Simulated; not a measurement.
# The perfect W wire along [110], 8 atoms a period, part 2 of 4

Aim: is the W wire along [110], 8 atoms a period a metal or a semiconductor?

DFT PBE, plane waves, PAW; relaxation of a wire's period (the session's first sound run).

So far. Step 2 (Relaxation of atoms and period): The cell's length comes to 4.403 Å with spin left out.

### 3. The perfect wire

This step: DFT PBE, plane waves, PAW; channels and complex bands of a perfect wire.

At the relaxed period the Bloch states of the perfect wire are found at each energy: those that move forward count the open channels, and those that decay describe how a disturbance dies away inside the wire itself. An energy step of 0.035 eV is under the 0.039 eV that the program asks for its thermal average at 300 K.

Contents of input.yaml:

```yaml
crystal:
  lattice:
    - [11.555, 0.0, 0.0]
    - [0.0, 9.042, 0.0]
    - [0.0, 0.0, 4.40266724]
  atoms:
    - { symbol: W, position: [0.301552413, 0.589184131, 0.0] }
    - { symbol: W, position: [0.433728125, 0.381949429, 0.0] }
    - { symbol: W, position: [0.566271875, 0.617998425, 0.0] }
    - { symbol: W, position: [0.698447587, 0.410763723, 0.0] }
    - { symbol: W, position: [0.301552413, 0.410763723, 0.5] }
    - { symbol: W, position: [0.433728125, 0.617998425, 0.5] }
    - { symbol: W, position: [0.566271875, 0.381949429, 0.5] }
    - { symbol: W, position: [0.698447587, 0.589184131, 0.5] }
kpoints:
  mp_grid: { grid: [1, 1, 19] }
  band_path: { path: ["Γ", Z], npoints: 50 }
scf:
  occupations: { method: fermi_dirac, width: 0.05 }
hamiltonian:
  xc: pbe
output:
  transmission:
    e_range: [-2, 2]
    de: 0.035
    kmesh: [1, 1]
    reduced_basis: true
    leads: [[0, 0]]
  dos: { e_range: [-5, 4] }
  write_potential: true
  write_density: true
  volumetric_format: npy
  elf: true
```

On the command line:

```console
> dft run input.yaml --threads 8 --pin off --max-ram 16384MiB --backend cpu --events-out ev --progress --plain --runs-dir out
```

Numbers of over 12 decimals in the logs are rounded to 6 here.

What it wrote:

```text
[...]
Crystal: 8 atoms, lattice volume = 459.992 Å³
Basis set: ecut = 420 eV, 9007 PW (Γ)
Bands: 68, of which v1, the nominal top of the filled ones, is band 56 counted from 1 (55 counted from 0)
Symmetry: 8 space group operations
[...]
k-points: 10 of 19
[...]
SCF iter   1: F=—  HF=-83060.212285 eV  |F-HF|=—  |Δ(HF+E_count)|=         —  Δρ=5.98e-3  dr2=1.84e-1  ethr=1.77e-3  ⟨swp⟩=9.2  Hψ=3313  notcnv=0
[...]
SCF iter   9: F=-83060.215100 eV  HF=-83060.215100 eV  |F-HF|=3.99e-9  |Δ(HF+E_count)|=   7.34e-8  Δρ=1.41e-6  dr2=2.43e-8  ethr=8.93e-11  ⟨swp⟩=12.0  Hψ=2122  notcnv=0
SCF 1 converged in 9 iterations: F = -83060.215100 eV  dr2 = 2.43e-8
[...]
NSCF: frozen V_eff on 51 k-points
transmission: 6 of 36 steps passed
transmission: 12 of 36 steps passed
[...]
transmission: 36 of 36 steps passed
WARN: The output density's exchange-correlation potential varies sharply where the density is thin. Do not read a vacuum level from v_tot or v_xc, or from such a field of the output density. On a cell that repeats whose density bears no net charge and no dipole along the vacuum's axis use v_es (v_loc + v_h of the components); under efield.dipole_correction with no amplitude use v_es + v_field, which holds any externa [...]
SCF converged after 9 iterations
Free energy (F): -83060.215100 eV
[...]
Internal energy: -83060.110279 eV  (E = F + TS)
E sigma→0 (E₀):  -83060.162689 eV
Entropy (-TS):   -0.104821 eV (-13.103 meV/atom)
Fermi energy:    3.343759 eV
[...]
--- Band table (eV; the first three rows and the last of 10) ---
  k-point 0: bands = [... 52 lower, 2.8271, 2.8606, 3.0294, 3.1282, 3.1869, 3.6431, 4.0008, 4.0552, ... 8 higher]
  k-point 1: bands = [... 52 lower, 2.8600, 2.8906, 3.0459, 3.0731, 3.1708, 3.6476, 4.0001, 4.0637, ... 8 higher]
  k-point 2: bands = [... 52 lower, 2.8642, 2.9403, 2.9775, 3.0992, 3.1823, 3.6466, 3.9990, 4.0869, ... 8 higher]
  k-point 9: bands = [... 52 lower, 2.6929, 2.7888, 3.0993, 3.2493, 3.3737, 3.4229, 4.2045, 4.2768, ... 8 higher]
--- Transmission ---
  basis      : 921 plane waves across, 6 finite elements along
  points     : 1, standing for a mesh of 1 x 1
  filling    : by the input's occupations and mesh, since the crystals that have channels conduct as metals do. If one of these is a semiconductor, that mesh has misplaced its level
  energies   : 115 from -2.000000 to 1.990000 eV about the Fermi level, 0.035000 eV apart; the leads are filled to 0.000000 eV, and channels, transmission and decay are at -0.005000 eV
  crystal 0  : W8, at the sites [0, 0], period 4.4027 Å: whole cells are its period
    offset         : up to 0.0000 Å between an atom of the period and one for which it stands
    filled         : 8.5 meV under the level at which it is neutral
    channels       : 5.000000e0 a spin
    conductance    : 4.2038e14 S/m² at 300 K; may be off by some 0.1 % by where its bands' edges are placed, 1.3 % from the distance to neutral
```

It took 4.8 min on 8 threads of Arm Neoverse V1, shared host; peak memory 4.4 GiB; 31 min of CPU time.

This step gave:

```yaml
energy_at_zero_smearing: -83060.1627 eV
channels_at_the_energy_nearest_the_fermi_level_one_spin: 5
conductance_of_the_lead_as_this_run_defines_it: 5.669 G₀
band_gap: 0 eV
```

Open channels of the lead, one spin against energy, zero at the Fermi level:

```
energy (eV)  open channels of the lead, one spin
     -2.000                                    3
     -1.510                                    5
     -0.985                                    4
     -0.495                                    3
     -0.005                                    5
      0.485                                    0
      1.010                                    4
      1.500                                    8
```

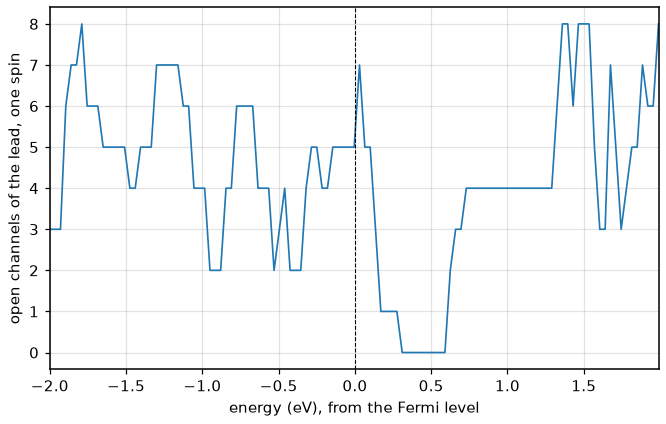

Open channels of the lead, one spin, plotted against energy.

The slowest values at each energy, most degenerate partners merged, listed up to 1.5 1/Å. Im kz of the slowest decaying states against energy, zero at the Fermi level:

```
energy (eV)  decay 1 (Å⁻¹)  decay 2 (Å⁻¹)  decay 3 (Å⁻¹)  decay 4 (Å⁻¹)
    -2.0000         0.0924          0.105          0.125          0.143
    -1.7550         0.0432         0.0964          0.222          0.312
    -1.5100         0.0410          0.139          0.158          0.240
    -1.2650          0.182          0.189          0.287          0.309
    -0.9850         0.0908         0.0999          0.123          0.198
    -0.7400          0.124          0.167          0.202          0.218
    -0.4950         0.0385         0.0556         0.0698          0.189
    -0.2500         0.0676          0.142          0.180          0.207
    -0.0050         0.0412          0.123          0.180          0.195
     0.2400         0.0534         0.0947          0.116          0.124
     0.4850         0.0560          0.130          0.162          0.205
     0.7650          0.106          0.153          0.187          0.223
     1.0100          0.141          0.145          0.156          0.183
     1.2550         0.0824         0.0915          0.111          0.155
     1.5000         0.0875         0.0971          0.131          0.150
     1.7450         0.0174         0.0712         0.0831          0.088
```

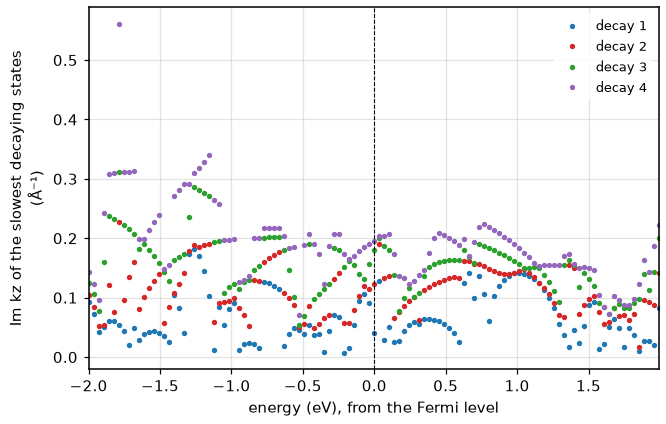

Im kz of the slowest decaying states against energy.

Electronic bands along the path, in eV, zero at the Fermi level:

| point | band 53 | band 54 | band 55 | band 56 | band 57 | band 58 | band 59 | band 60 |
| --- | --- | --- | --- | --- | --- | --- | --- | --- |
| Γ | -0.52 | -0.48 | -0.31 | -0.22 | -0.16 | 0.30 | 0.66 | 0.71 |
| Z | -0.58 | -0.58 | -0.18 | -0.18 | 0.05 | 0.05 | 0.89 | 0.89 |

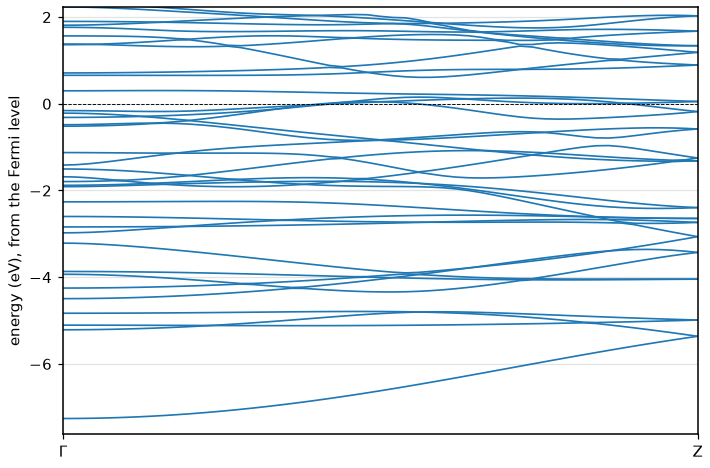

Electronic bands along the path.

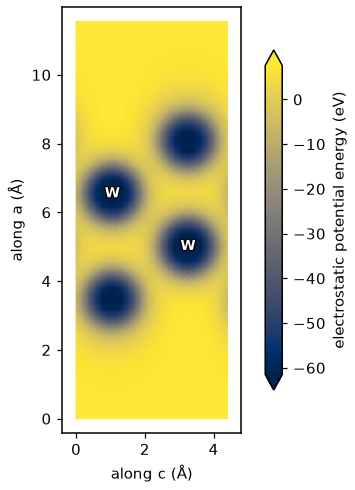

Electrostatic potential energy in the ca plane at fractional y = 0.382, with atoms of W within 0.2 Å of it. With pseudopotentials it is smooth inside the atoms' cores, unlike the true potential. The map starts off the cell's origin, so that atoms lie inside it.

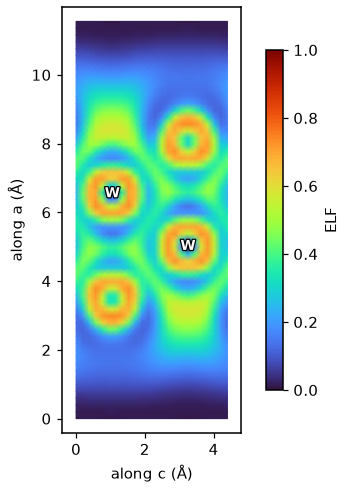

ELF in the ca plane at fractional y = 0.382, with atoms of W within 0.2 Å of it. It is the smooth field of the valence electrons, not physical close to the nuclei. The map starts off the cell's origin, so that atoms lie inside it.

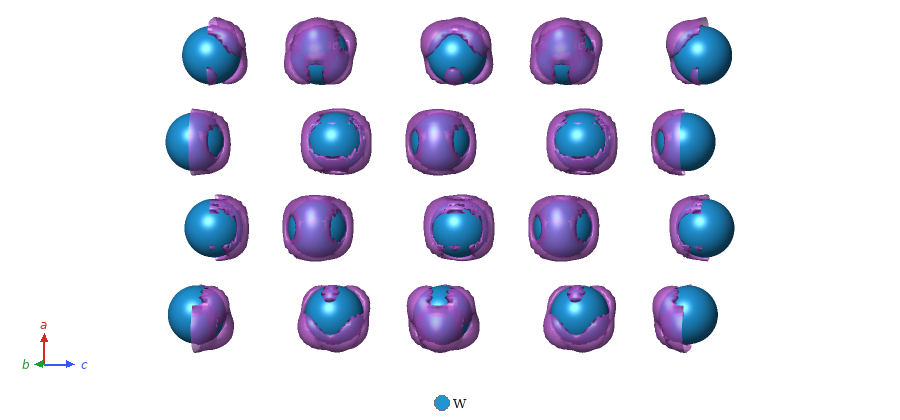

Surface of ELF = 0.7. 1×1×2 cells are drawn.

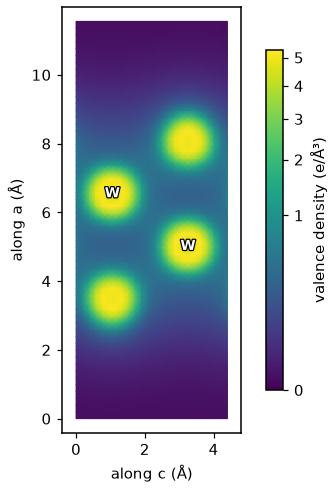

Valence density in the ca plane at fractional y = 0.382, with atoms of W within 0.2 Å of it. It is the smooth field of the valence electrons, not physical close to the nuclei. The map starts off the cell's origin, so that atoms lie inside it. The colour scale is stretched toward low values.

By hand: the program gives 4.2038 × 10^14 S/m² over the cell's cross-section of 104.48 Å² = 1.045 × 10^-18 m², so one cell conducts 4.392 × 10^-4 S. Divided by G0 = 2e²/h = 7.748 × 10^-5 S this is 5.67 G0, a resistance of 2.28 kΩ.

At the computed energy nearest the Fermi level there are 5 channels a spin, and the thermal average gives 5.67 G₀.

### 4. Another level of theory, level LDA, cutoff 420 eV

This step: DFT LDA, plane waves, PAW; bands of a perfect wire at the PBE geometry.

The atoms stay at the PBE geometry and the functional changes. At fixed atoms LDA and the gradient-corrected functionals usually give like bands; this run checks that. Against the first PBE run of this kind, the mesh along the wire has 14 points against 19.

input.yaml, the sections that differ from step 3:

```yaml
kpoints:
  mp_grid: { grid: [1, 1, 14] }
  band_path: { path: ["Γ", Z], npoints: 50 }
hamiltonian:
  xc: lda
# crystal, scf: as in step 3
# output: removed
```

What it wrote:

```text
[...]
Crystal: 8 atoms, lattice volume = 459.992 Å³
Basis set: ecut = 420 eV, 9007 PW (Γ)
Bands: 68, of which v1, the nominal top of the filled ones, is band 56 counted from 1 (55 counted from 0)
Symmetry: 8 space group operations
[...]
k-points: 8 of 14
[...]
SCF iter   1: F=—  HF=-81018.272229 eV  |F-HF|=—  |Δ(HF+E_count)|=         —  Δρ=6.10e-3  dr2=1.76e-1  ethr=1.77e-3  ⟨swp⟩=9.4  Hψ=2652  notcnv=0
[...]
SCF iter   8: F=-81018.254545 eV  HF=-81018.254545 eV  |F-HF|=1.06e-8  |Δ(HF+E_count)|=   1.89e-7  Δρ=3.07e-6  dr2=6.86e-8  ethr=8.93e-11  ⟨swp⟩=10.8  Hψ=2184  notcnv=0
SCF 1 converged in 8 iterations: F = -81018.254545 eV  dr2 = 6.86e-8
[...]
SCF converged after 8 iterations
Free energy (F): -81018.254545 eV
[...]
Internal energy: -81018.142828 eV  (E = F + TS)
E sigma→0 (E₀):  -81018.198686 eV
Entropy (-TS):   -0.111717 eV (-13.965 meV/atom)
Fermi energy:    3.041787 eV
[...]
--- Band table (eV; the first three rows and the last of 8) ---
  k-point 0: bands = [... 52 lower, 2.5219, 2.5478, 2.7239, 2.8184, 2.8814, 3.3289, 3.6580, 3.7418, ... 8 higher]
  k-point 1: bands = [... 52 lower, 2.5873, 2.5882, 2.7244, 2.7542, 2.8599, 3.3300, 3.6578, 3.7569, ... 8 higher]
  k-point 2: bands = [... 52 lower, 2.4328, 2.5261, 2.8224, 2.8572, 2.9327, 3.3098, 3.6607, 3.7965, ... 8 higher]
  k-point 7: bands = [... 52 lower, 2.4665, 2.4665, 2.8582, 2.8582, 3.0825, 3.0825, 3.8945, 3.8945, ... 8 higher]
```

Elapsed: 11 s, on 8 threads; peak memory 1.7 GiB.

This step gave:

```
energy at zero smearing : -81018.1987 eV
```

The electronic bands at the labelled points (eV, zero at the Fermi level):

```
point  band 53  band 54  band 55  band 56  band 57  band 58  band 59  band 60
    Γ    -0.52    -0.49    -0.32    -0.22    -0.16     0.29     0.62     0.70
    Z    -0.58    -0.58    -0.18    -0.18     0.04     0.04     0.85     0.85
```

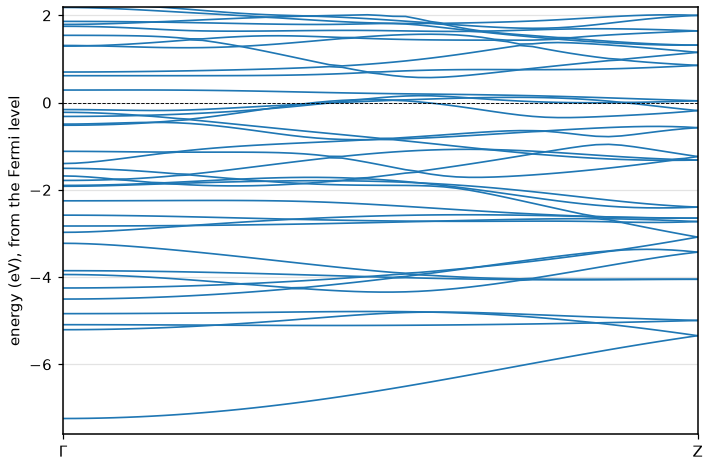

Electronic bands along the path.

Bands cross the Fermi level, as under PBE at the relaxed period.

### 5. Levels at the same atoms, level PBEsol, cutoff 420 eV

This step: DFT PBEsol, plane waves, PAW; bands of a perfect wire at the PBE geometry.

The atoms stay at the PBE geometry and the functional changes. At fixed atoms LDA and the gradient-corrected functionals usually give like bands; this run checks that. Against the first PBE run of this kind, the mesh along the wire has 14 points against 19.

Edit input.yaml of step 4 so:

```diff
@@ -20,2 +20,2 @@
 hamiltonian:
-  xc: lda
+  xc: pbesol
```

What it wrote:

```text
[...]
Crystal: 8 atoms, lattice volume = 459.992 Å³
Basis set: ecut = 420 eV, 9007 PW (Γ)
Bands: 68, of which v1, the nominal top of the filled ones, is band 56 counted from 1 (55 counted from 0)
Symmetry: 8 space group operations
[...]
k-points: 8 of 14
[...]
--- Band table (eV; the first three rows and the last of 8) ---
  k-point 0: bands = [... 52 lower, 2.7206, 2.7494, 2.9180, 3.0164, 3.0779, 3.5315, 3.8751, 3.9488, ... 8 higher]
  k-point 1: bands = [... 52 lower, 2.7836, 2.7879, 2.9212, 2.9487, 3.0566, 3.5339, 3.8742, 3.9637, ... 8 higher]
  k-point 2: bands = [... 52 lower, 2.6342, 2.7187, 3.0101, 3.0527, 3.1284, 3.5154, 3.8759, 4.0030, ... 8 higher]
  k-point 7: bands = [... 52 lower, 2.6500, 2.6500, 3.0545, 3.0545, 3.2784, 3.2784, 4.1181, 4.1181, ... 8 higher]
[key lines of the parts left out:]
SCF converged after 9 iterations
Free energy (F): -82032.491976 eV
Fermi energy:    3.234317 eV
```

Run time: 10 s. Hardware: 8 threads; peak memory 1.7 GiB; 77 s of CPU time.

Electronic bands along the path, in eV, zero at the Fermi level:

```csv
point,band 53,band 54,band 55,band 56,band 57,band 58,band 59,band 60
Γ,-0.51,-0.48,-0.32,-0.22,-0.16,0.30,0.64,0.71
Z,-0.58,-0.58,-0.18,-0.18,0.04,0.04,0.88,0.88
```

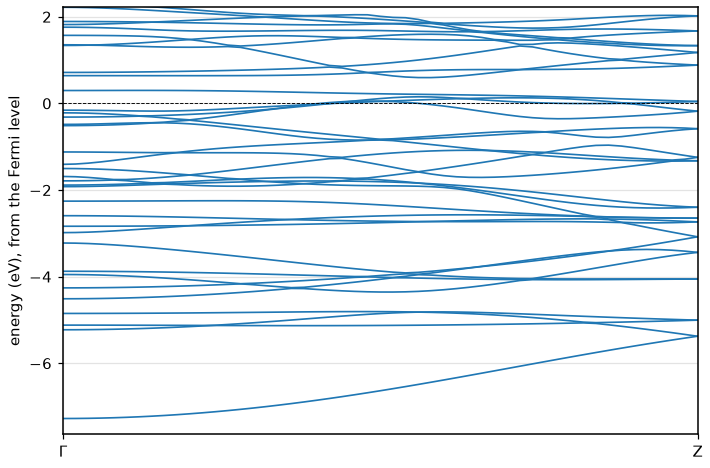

Electronic bands along the path.

Bands cross the Fermi level, as under PBE at the relaxed period.

### 6. Another level of theory, level r2SCAN, cutoff 500 eV

This step: DFT r2SCAN, plane waves, PAW; bands of a perfect wire at the PBE geometry.

The atoms stay at the PBE geometry and the functional changes. r2SCAN also reads the kinetic-energy density; it often gives larger moments and wider gaps than PBE, at a higher cost. Against the first PBE run of this kind, the cutoff is 500 eV against 420 and the mesh along the wire has 14 points against 19.

Edit input.yaml of step 5 so:

```diff
@@ -20,2 +20,2 @@
 hamiltonian:
-  xc: pbesol
+  xc: r2scan
```

What it wrote:

```text
[...]
Crystal: 8 atoms, lattice volume = 459.992 Å³
Basis set: ecut = 500 eV, 11599 PW (Γ), exchange–correlation on 360×288×144 points (64 copies of the dense FFT grid, shifted against one another)
Bands: 68, of which v1, the nominal top of the filled ones, is band 56 counted from 1 (55 counted from 0)
Symmetry: 8 space group operations
[...]
k-points: 8 of 14
[...]
--- Band table (eV; the first three rows and the last of 8) ---
  k-point 0: bands = [... 52 lower, 2.7311, 2.8213, 2.9789, 3.0712, 3.1483, 3.6466, 4.0741, 4.0761, ... 8 higher]
  k-point 1: bands = [... 52 lower, 2.7929, 2.8461, 2.9579, 3.0125, 3.1310, 3.6642, 4.0727, 4.0881, ... 8 higher]
  k-point 2: bands = [... 52 lower, 2.6970, 2.7129, 3.0076, 3.1245, 3.1957, 3.6651, 4.0689, 4.1250, ... 8 higher]
  k-point 7: bands = [... 52 lower, 2.6577, 2.6577, 3.0762, 3.0762, 3.3871, 3.3871, 4.3105, 4.3105, ... 8 higher]
[key lines of the parts left out:]
SCF converged after 10 iterations
Free energy (F): -83158.718359 eV
Fermi energy:    3.296954 eV
```

Wall time 22 s (8 threads); peak memory 2.8 GiB; 2.8 min of CPU time.

Electronic bands along the path, in eV, zero at the Fermi level:

| point | band 53 | band 54 | band 55 | band 56 | band 57 | band 58 | band 59 | band 60 |
| --- | --- | --- | --- | --- | --- | --- | --- | --- |
| Γ | -0.57 | -0.48 | -0.32 | -0.23 | -0.15 | 0.35 | 0.78 | 0.78 |
| Z | -0.64 | -0.64 | -0.22 | -0.22 | 0.09 | 0.09 | 1.01 | 1.01 |

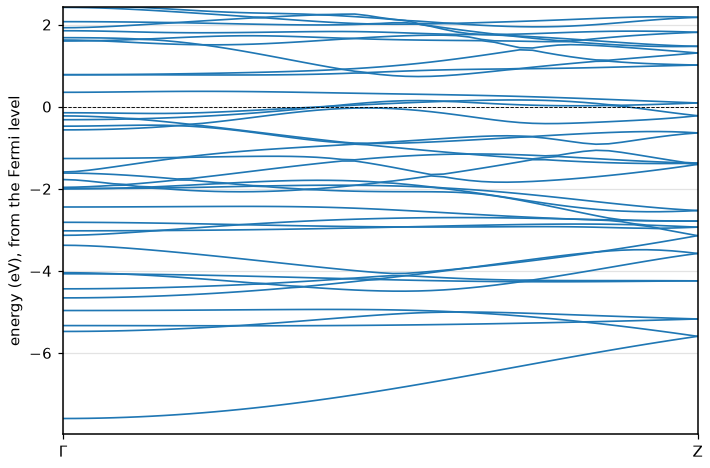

Electronic bands along the path.

Bands cross the Fermi level, as under PBE at the relaxed period.

(Part 2 of 4 ends here.)

[Logs are printed without paths, hosts, clocks, repeated set-up lines and the standing remarks that a program may print on its own settings, such as how far it seeks lower states.]

[Hosts, paths, dates, database ids (printed as entryN), source tags and the programs' standing remarks are cut or masked in the printed files.]
